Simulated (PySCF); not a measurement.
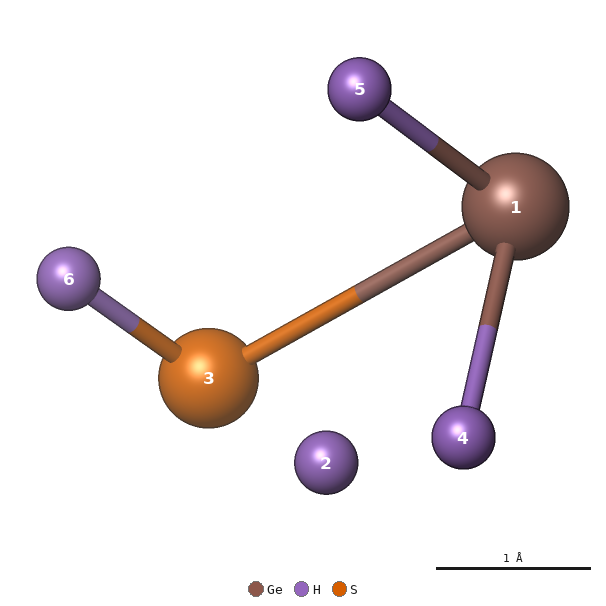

Simulated data, not a measurement (program: PySCF).

The atoms are numbered. Geometry: start.

What are the angles S3–Ge1–H4, S3–Ge1–H5, H4–Ge1–H5, Ge1–S3–H6?

```csv
angle,degrees
S3–Ge1–H4,74.9
S3–Ge1–H5,88.1
H4–Ge1–H5,83.8
Ge1–S3–H6,96.6
```

Cost: the PBE0-D4/def2-SVP run behind this (6 atoms in its input) needed 36 s on 4 threads of Arm Neoverse N1. The host was shared, so the time is rough.
